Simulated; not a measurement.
```sh
dft run in.yaml --threads 2 --pin off --events-out ev --progress --plain --max-ram 4352MiB
```

```yaml
crystal:
  periodic: [false, false, false]
  atoms:
    - {symbol: C, position_ang: [-0.964108, 1.327431, -0.637036]}
    - {symbol: C, position_ang: [-0.210676, 0.673469, 0.034826]}
    - {symbol: Se, position_ang: [2.080608, -1.299168, 2.074421]}
    - {symbol: H, position_ang: [1.346366, -2.544703, 1.792863]}
    - {symbol: H, position_ang: [-1.630644, 1.905513, -1.231291]}
    - {symbol: H, position_ang: [0.474494, 0.077450, 0.645976]}
basis:
  gaussian: {orbitals: "def2-TZVPPD.json"}
total_charge: -1
hamiltonian: {xc: r2scan, dispersion: d4}
```

What structure does this define?

The species is C₂H₃Se⁻. Judged by distances it falls into 2 fragments: C2H2, HSe. All atoms lie on one plane. Coordination: 2 C linear.

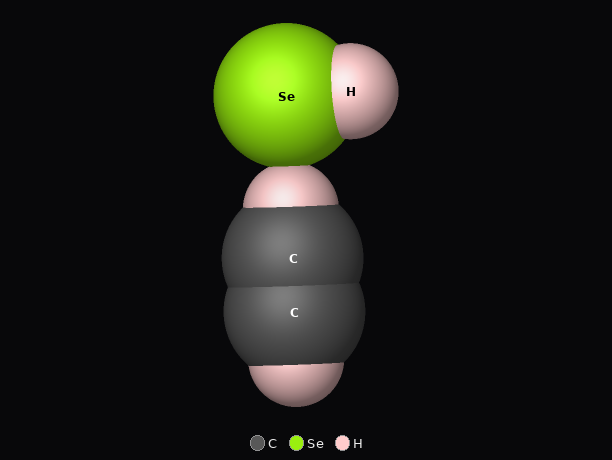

Timing: the r2SCAN-D4/def2-TZVPPD run behind this (6 atoms in its input) took 2.4 s of wall time on 2 threads of AMD EPYC 9B14. The host was shared with other jobs. The program was a development build.
